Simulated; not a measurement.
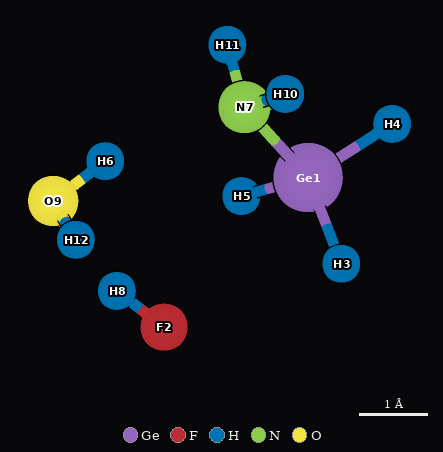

Starting structure of GeNH8OF. Style: ball-and-stick. Shown at a tilt.

The run was meant to prepare an end point of a later path (reaction) calculation, from a guessed geometry; whether the relaxed structure still is that end point isn't judged here.

The calculation used RKS PBE-D4/def2-SVP.

Input
```yaml
crystal:
  periodic: [false, false, false]
  atoms:
    - { symbol: Ge, position_ang: [-1.139483, 0.204498, -1.230388] }
    - { symbol: F, position_ang: [1.076587, -1.870508, -0.76598] }
    - { symbol: H, position_ang: [0.056393, 0.309349, -2.198064] }
    - { symbol: H, position_ang: [-2.377508, 0.921645, -1.862175] }
    - { symbol: H, position_ang: [-1.522998, -1.239333, -0.851778] }
    - { symbol: H, position_ang: [0.974416, 0.020003, 1.677128] }
    - { symbol: "N", position_ang: [-0.610352, 1.075911, 0.374292] }
    - { symbol: H, position_ang: [1.131669, -1.793285, 0.148014] }
    - { symbol: O, position_ang: [1.674955, -0.591886, 1.975778] }
    - { symbol: H, position_ang: [-0.318471, 2.042722, 0.180081] }
    - { symbol: H, position_ang: [-1.406247, 1.146456, 1.02297] }
    - { symbol: H, position_ang: [2.461039, -0.225572, 1.530121] }
basis:
  gaussian: { orbitals: def2-SVP }
hamiltonian:
  xc: pbe
  dispersion: d4
relax:
  f_tol: 0.03
  max_steps: 50
```

Run as
```bash
dft run input.yaml --threads 2 --pin off --max-ram 3072MiB --backend cpu --events-out ev --progress --plain --runs-dir out
```

Q: Where does the relaxation end?

A: The largest move after the best rigid fit is that of H12, 0.61 Å. Largest moves by element: H 0.61 Å, F 0.59 Å, O 0.56 Å, N 0.25 Å, Ge 0.18 Å. Among the contacts that change: F2–H8 0.919 → 0.985 Å, H6–O9 0.977 → 1.021 Å, Ge1–N7 1.901 → 1.907 Å. Bond angles that change, for instance: H4–Ge1–N7 110.6° → 107.9°. Among other motions, groups turn about Ge1–N7 by about 25°. After 16 accepted moves (17 points after the start) the energy has fallen by 0.510 eV. Largest force component: 1.6 eV/Å at the start, 0.0084 eV/Å at the end. The line search rejected the trial step at point 4 of the run, counted from 0. The forces were under the threshold at step 8 (counted from 0), but the run went on from there. Cost: 27 s on 2 threads of Intel(R) Xeon(R) Platinum 8488C (Sapphire Rapids), with other jobs on the host, peak memory 0.17 GiB.

Final geometry:

```xyz
12

Ge   -0.9656    0.1958   -1.1868
F     0.7732   -2.0439   -0.2897
H     0.3703    0.1479   -1.9534
H    -1.9334    1.1908   -1.9039
H    -1.6583   -1.1608   -0.9826
H     0.7910    0.1430    1.2031
N    -0.5850    0.8942    0.5462
H     1.1553   -1.5282    0.4578
O     1.5911   -0.4445    1.4421
H    -0.4970    1.9194    0.5136
H    -1.3717    0.7022    1.1823
H     2.3301   -0.0158    0.9711
```

After the run, drawn alike:

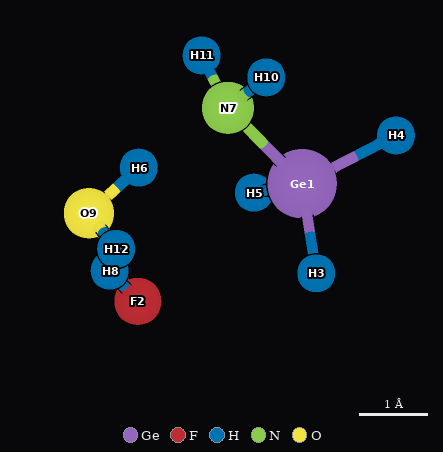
